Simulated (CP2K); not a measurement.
# PM6 run of AlH3O3 (Al(OH)3)

Aim: the energy change on altering one bond length of AlH3O3 (Al(OH)3) at PM6, from 2 runs. The job is set up through an ASE script.

The results are computed with CP2K 2026.2.

2 further runs of the same task are left out: 2 that didn't finish.

### Step 1. The system as given

AlH3O3: 7 atoms, total charge 0, spin state singlet. SMILES: `[OH][Al]([OH])[OH]`. The shape comes from GFN2-xTB, which is rough for such elements, and wasn't checked as a minimum.

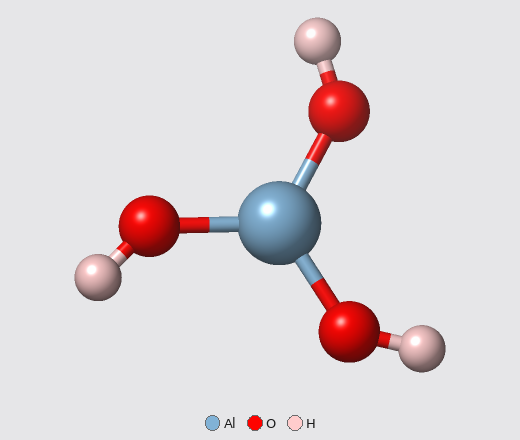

The structure, seen from a chosen angle (aluminium light blue, oxygen red, hydrogen pink).

### Step 2. Energy and forces at PM6

job.py

```python
import numpy as np
from ase import Atoms
from ase.calculators.cp2k import CP2K

atoms = Atoms(['Al', 'O', 'H', 'O', 'H', 'O', 'H'],
              positions=[(-0.003720, 0.000970, -0.000200),
                         (1.582930, 0.213350, 0.436900),
                         (2.360660, -0.326700, 0.445990),
                         (-1.075450, 1.261270, 0.137110),
                         (-1.015760, 2.159190, 0.432010),
                         (-0.516480, -1.468690, -0.573040),
                         (-1.332170, -1.839390, -0.878770)])
atoms.set_cell([11.7, 12.0, 9.3])
atoms.center()
cp2k_input = """
&FORCE_EVAL
  METHOD QUICKSTEP
  &DFT
    &QS
      METHOD PM6
      EPS_DEFAULT 1.0E-10
      &SE
        &COULOMB
          CUTOFF [angstrom] 50
          RC_RANGE [angstrom] 0
        &END COULOMB
        &EXCHANGE
          CUTOFF [angstrom] 50
          RC_RANGE [angstrom] 0
        &END EXCHANGE
      &END SE
    &END QS
    &POISSON
      PERIODIC NONE
      POISSON_SOLVER ANALYTIC
    &END POISSON
    &SCF
      SCF_GUESS ATOMIC
      EPS_SCF 1.0E-07
      MAX_SCF 40
      &OT
        MINIMIZER DIIS
        PRECONDITIONER FULL_ALL
      &END OT
      &OUTER_SCF
        EPS_SCF 1.0E-07
        MAX_SCF 10
      &END OUTER_SCF
    &END SCF
    &PRINT
      &MOMENTS
        PERIODIC F
        REFERENCE COM
        MAX_MOMENT 1
      &END MOMENTS
      &MO_CUBES
        NLUMO 5
        NHOMO -1
        WRITE_CUBE F
      &END MO_CUBES
      &HIRSHFELD OFF
      &END HIRSHFELD
    &END PRINT
  &END DFT
  &SUBSYS
  &END SUBSYS
&END FORCE_EVAL
"""
calc = CP2K(command="cp2k.psmp -s", label="job", inp=cp2k_input, basis_set=None, basis_set_file=None, potential_file=None, pseudo_potential=None, xc=None, cutoff=None, max_scf=None, charge=None, uks=False,
            force_eval_method=None, print_level="LOW", poisson_solver=None, stress_tensor=False)
atoms.calc = calc
print("E / eV:", round(atoms.get_potential_energy(), 6))
forces = atoms.get_forces()
print(np.array2string(forces, precision=5, suppress_small=True))
print("largest force / (eV/A): %.4f" % np.linalg.norm(forces, axis=1).max())
```

On the command line:

```console
OMP_NUM_THREADS=1 python job.py
```

The log of the run:

```text
E / eV: -969.23439
[[-0.02288  0.009   -0.00487]
 [ 2.84853  1.35058  1.08933]
 [-0.72121 -0.55174 -0.34025]
 [-2.75449  1.80408 -0.09206]
 [ 0.87323 -0.34203  0.10024]
 [-0.07024 -3.22108 -1.00962]
 [-0.15293  0.95118  0.25724]]
largest force / (eV/A): 3.3763
```

job.out:

```text
CP2K| version string:                                       CP2K version 2026.2
 CP2K| Input file name                                                   job.inp

 GLOBAL| Basis set file name                                           BASIS_SET
 GLOBAL| Potential file name                                           POTENTIAL
 GLOBAL| Coordinate file name                                      __STD_INPUT__
 GLOBAL| Method name                                                        CP2K
 GLOBAL| Project name                                                        job
 GLOBAL| Run type                                                   ENERGY_FORCE
 GLOBAL| FFT library                                                       FFTW3
 GLOBAL| Diagonalization library                                       ScaLAPACK
 GLOBAL| Global print level                                                  LOW
 GLOBAL| Total number of message passing processes                             1
 GLOBAL| Number of threads for this process                                    1
 GLOBAL| CPU model name                                 Intel(R) Xeon(R) 6975P-C

 GENERATE|  Preliminary Number of Bonds generated:                             0
 GENERATE|  Achieved consistency in connectivity generation.

[... 3 lines left out ...]
 *** WARNING in qs_kind_types.F:2264 :: Information provided in the input ***
[... 71 lines left out ...]
  Step     Update method      Time    Convergence         Total energy    Change
[... 17 lines left out ...]
  Heat of formation [kcal/mol]:                              -186.25044977705608
[... 14 lines left out ...]
  Step     Update method      Time    Convergence         Total energy    Change
[... 16 lines left out ...]
  Total energy [eV]:                                         -969.23438984351333
[... 4 lines left out ...]
  outer SCF iter =    2 RMS gradient =   0.24E-07 energy =        -35.6187099838
[... 2 lines left out ...]
 SE_DIPOLE| Dipole type                                             non-periodic
[... 1 line left out ...]
 SE_DIPOLE| Moment [Debye]         -0.02685847       0.02822145       0.00837088
[... 2 lines left out ...]
 *** WARNING in qs_scf_post_se.F:140 :: Printing of MO cube files not ***
[... 28 lines left out ...]
 -------------------------------------------------------------------------------
```

It took 1.5 s on 1 thread of Intel Xeon 6975P-C (Granite Rapids), shared host; peak memory 0.19 GiB.

### Step 3. The distorted shape

calc.py

```python
import numpy as np
from ase import Atoms
from ase.calculators.cp2k import CP2K

atoms = Atoms(['Al', 'O', 'H', 'O', 'H', 'O', 'H'],
              positions=[(0.485678, 0.223383, 0.183232),
                         (2.072328, 0.435763, 0.620332),
                         (2.850058, -0.104287, 0.629422),
                         (-0.586052, 1.483683, 0.320542),
                         (-0.526362, 2.381603, 0.615442),
                         (-0.027082, -1.246277, -0.389608),
                         (-1.332170, -1.839390, -0.878770)])
atoms.set_cell([12.2, 12.2, 9.5])
atoms.center()
cp2k_input = """
&FORCE_EVAL
 METHOD QS
 &DFT
  &QS
   METHOD PM6
   EPS_DEFAULT 1.0E-10
   &SE
    &COULOMB
     CUTOFF [angstrom] 50
     RC_RANGE [angstrom] 0
    &END COULOMB
    &EXCHANGE
     CUTOFF [angstrom] 50
     RC_RANGE [angstrom] 0
    &END EXCHANGE
   &END SE
  &END QS
  &POISSON
   PERIODIC NONE
   POISSON_SOLVER ANALYTIC
  &END POISSON
  &SCF
   SCF_GUESS ATOMIC
   EPS_SCF 1.0E-07
   MAX_SCF 40
   &OT
    MINIMIZER DIIS
    PRECONDITIONER FULL_ALL
   &END OT
   &OUTER_SCF
    EPS_SCF 1.0E-07
    MAX_SCF 10
   &END OUTER_SCF
  &END SCF
  &PRINT
   &MOMENTS
    PERIODIC F
    REFERENCE COM
    MAX_MOMENT 1
   &END MOMENTS
   &MO_CUBES
    NLUMO 5
    NHOMO -1
    WRITE_CUBE F
   &END MO_CUBES
   &HIRSHFELD OFF
   &END HIRSHFELD
  &END PRINT
 &END DFT
 &SUBSYS
 &END SUBSYS
&END FORCE_EVAL
"""
calculator = CP2K(command="cp2k.psmp -s", label="calc", inp=cp2k_input, basis_set=None, basis_set_file=None, potential_file=None, pseudo_potential=None, xc=None, cutoff=None, max_scf=None, charge=None, uks=False,
            force_eval_method=None, print_level="LOW", poisson_solver=None, stress_tensor=False)
atoms.calc = calculator
e = atoms.get_potential_energy()
f = atoms.get_forces()
print(f"energy = {e:.6f} eV")
print("forces (eV/angstrom):")
for s, v in zip(atoms.get_chemical_symbols(), f):
    print(f"{s:2s} {v[0]:10.5f} {v[1]:10.5f} {v[2]:10.5f}")
```

On the command line:

```console
OMP_NUM_THREADS=1 python calc.py
```

The log of the run:

```text
energy = -966.732014 eV
forces (eV/angstrom):
Al   -0.77866   -1.08819   -0.52030
O     3.11527    1.43323    1.17726
H    -0.76685   -0.53041   -0.34419
O    -2.88645    2.07878   -0.03797
H     0.87559   -0.37016    0.09178
O    -4.66290   -4.93942   -2.61747
H     5.10400    3.41618    2.25089
```

calc.out:

```text
CP2K| version string:                                       CP2K version 2026.2
 CP2K| Input file name                                                  calc.inp

 GLOBAL| Basis set file name                                           BASIS_SET
 GLOBAL| Potential file name                                           POTENTIAL
 GLOBAL| Coordinate file name                                      __STD_INPUT__
 GLOBAL| Method name                                                        CP2K
 GLOBAL| Project name                                                       calc
 GLOBAL| Run type                                                   ENERGY_FORCE
 GLOBAL| FFT library                                                       FFTW3
 GLOBAL| Diagonalization library                                       ScaLAPACK
 GLOBAL| Global print level                                                  LOW
 GLOBAL| Total number of message passing processes                             1
 GLOBAL| Number of threads for this process                                    1
 GLOBAL| CPU model name                                 Intel(R) Xeon(R) 6975P-C

 GENERATE|  Preliminary Number of Bonds generated:                             0
 GENERATE|  Achieved consistency in connectivity generation.

[... 3 lines left out ...]
 *** WARNING in qs_kind_types.F:2264 :: Information provided in the input ***
[... 71 lines left out ...]
  Step     Update method      Time    Convergence         Total energy    Change
[... 17 lines left out ...]
  Heat of formation [kcal/mol]:                              -128.54422347239884
[... 14 lines left out ...]
  Step     Update method      Time    Convergence         Total energy    Change
[... 16 lines left out ...]
  Total energy [eV]:                                         -966.73201386366804
[... 4 lines left out ...]
  outer SCF iter =    2 RMS gradient =   0.43E-07 energy =        -35.5267493546
[... 2 lines left out ...]
 SE_DIPOLE| Dipole type                                             non-periodic
[... 1 line left out ...]
 SE_DIPOLE| Moment [Debye]          1.55647639       1.15612374       0.72753022
[... 2 lines left out ...]
 *** WARNING in qs_scf_post_se.F:140 :: Printing of MO cube files not ***
[... 28 lines left out ...]
 -------------------------------------------------------------------------------
```

It took 1.6 s on 1 thread of Intel Xeon 6975P-C (Granite Rapids), shared host; peak memory 0.19 GiB.

### Step 4. Results

At PM6:

| quantity | value |
| --- | --- |
| first shape: total energy | -35.61871 Eh |
| first shape: dipole moment | 0.04 D |
| first shape: heat of formation | -186.3 kcal/mol |
| distorted shape: total energy | -35.52675 Eh |
| distorted shape: dipole moment | 2.07 D |
| distorted shape: heat of formation | -128.5 kcal/mol |
| energy change with the O6–H7 bond stretched from 0.947 to 1.515 Å | 2.502 eV |

**Reading.** With the O6–H7 bond stretched from 0.947 to 1.515 Å the energy rises by 2.50 eV (58 kcal/mol). The first shape isn't relaxed at this level, so the change isn't measured from a minimum.
